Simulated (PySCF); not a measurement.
# r2SCAN/cc-pVDZ run of GeF2 (SMILES [F][Ge][F])

What is the vertical ionisation energy of GeF2 at r2SCAN/cc-pVDZ? Input form: a Python script.

Program for the calculation: PySCF 2.14.0.

**1. The system as given**

GeF2 has 3 atoms, charge 0, and is taken as a singlet. As SMILES, `[F][Ge][F]`. Geometry: relaxed at PBE0-D4/def2-TZVP.

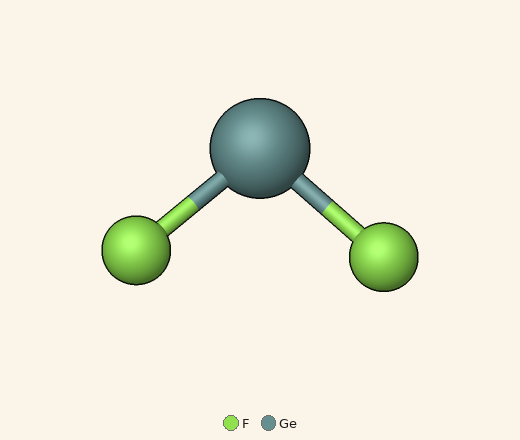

Viewed from a chosen angle; fluorine green, germanium teal.

**2. A single-point energy at r2SCAN/cc-pVDZ**

The input, start.xyz:

```xyz
3

F     -0.675900    -1.101800    -0.497500
Ge     0.637500    -0.295200     0.320200
F      0.027600     1.332100     0.164100
```

The input, calc.py:

```python
from pyscf import gto, dft

molecule = gto.M(
    atom='start.xyz',
    max_memory=1860,
    basis='cc-pvdz',
    verbose=3,
)

mf = dft.RKS(molecule, xc='r2scan')
mf.conv_tol = 1e-10
mf.grids.level = 8
mf.kernel()
if not mf.converged:
    mf = mf.newton().run(mf.mo_coeff, mf.mo_occ)

energy = mf.e_tot
print('E = %.10f Eh' % energy)
```

Run with:

```
$ OMP_NUM_THREADS=1 python calc.py
```

Output:

```text
converged SCF energy = -2276.64196383667
E = -2276.6419638367 Eh
```

It took 21 s on 1 thread of Arm Neoverse V1, shared host; peak memory 0.32 GiB.

**3. The doublet cation at the same level**

The input, geometry.xyz:

```xyz
3
F2Ge
F     -0.675900    -1.101800    -0.497500
Ge     0.637500    -0.295200     0.320200
F      0.027600     1.332100     0.164100
```

The input, run.py:

```python
from pyscf import gto, dft

mol = gto.M(
    atom='geometry.xyz',
    verbose=3,
    charge=1,
    max_memory=1860,
    basis='cc-pvdz',
    spin=1,
)

ks = dft.UKS(mol)
ks.xc = 'r2scan'
ks.grids.level = 8
ks.conv_tol = 1e-10
ks.kernel()
if not ks.converged:
    ks = ks.newton().run(ks.mo_coeff, ks.mo_occ)

etot = ks.e_tot
print('Final energy', etot)
```

Run with:

```
$ OMP_NUM_THREADS=1 python run.py
```

Output:

```text
WARN: HOMO -0.303721860915626 >= LUMO -0.303721860915628

converged SCF energy = -2276.22277271203  <S^2> = 0.75606996  2S+1 = 2.0060608
Final energy -2276.222772712035
```

Run time: 46 s. Hardware: 1 thread of Arm Neoverse V1, shared host; peak memory 0.39 GiB.

**4. Outcome**

At r2SCAN/cc-pVDZ:

| quantity | value |
| --- | --- |
| singlet GeF2: total energy | -2276.64196 Eh |
| singlet GeF2: dipole moment | 2.19 D |
| singlet GeF2: HOMO energy | -7.77 eV |
| singlet GeF2: LUMO energy | -3.14 eV |
| singlet GeF2: HOMO–LUMO gap | 4.63 eV |
| doublet cation: total energy | -2276.22277 Eh |
| doublet cation: HOMO energy (highest over α and β) | -16.93 eV |
| doublet cation: LUMO energy (lowest over α and β) | -14.90 eV |
| doublet cation: ⟨S²⟩ | 0.756 |
| vertical ionisation energy (to the doublet cation) | 11.407 eV |

What this shows: Removing an electron at fixed nuclei costs 11.41 eV (1101 kJ/mol). The negative HOMO energy of the first species, 7.77 eV, lies 3.64 eV below that difference.
